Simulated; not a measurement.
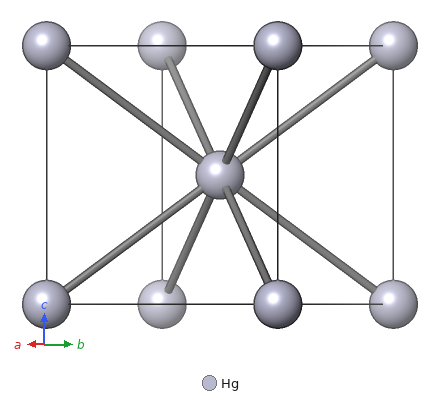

The structure, seen along [210]; the drawing may span several cells.

Structure (in its standard cell), the input geometry of an electronic-structure calculation (not necessarily at equilibrium); the starting structure was generated, so it need not be a known form of this composition:

```
Hg
1.0
     3.90523    0.00000    0.00000
     0.00000    3.90523    0.00000
     0.00000    0.00000    3.90523
Hg
2
Direct
  0.00000 0.00000 0.00000
  0.50000 0.50000 0.50000
```

Q: Predict the [210] zone-axis pattern (120 kV, kinematic, B = 1 Å²).

A: The spots form a centred rectangular net whose two shortest vectors correspond to d = 1.95 Å and 1.59 Å, 65.9° apart. They are 0 0 2 and 1 -2 1. The pattern has symmetry 2mm. The lattice centring (I) removes all reflections that break h + k + l = 2n.

Strongest reflections with d > 0.80 Å, one of each family (|F|² from tabulated Gaussian fits of the electron scattering factors, times a small damping for the curvature of the Ewald sphere):

| hkl | d (Å) | I (strongest = 100) |
| --- | --- | --- |
| 0 0 2 | 1.953 | 100 |
| 1 -2 1 | 1.594 | 67 |
| 1 -2 3 | 1.044 | 21 |
| 0 0 4 | 0.976 | 17 |
| 2 -4 0 | 0.873 | 11 |
| 2 -4 2 | 0.797 | 7 |

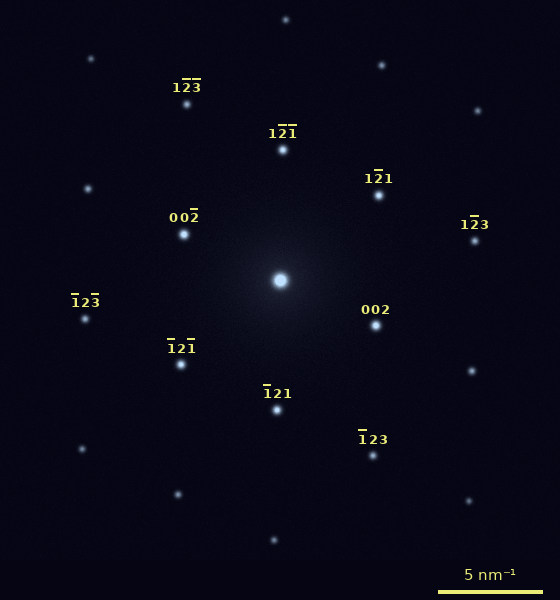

Calculated pattern, seen from the source side with [210] pointing towards the source.

Run time: the PBE single point behind this took 11 s of wall time on 2 threads (processor not recorded). The program was a development build.
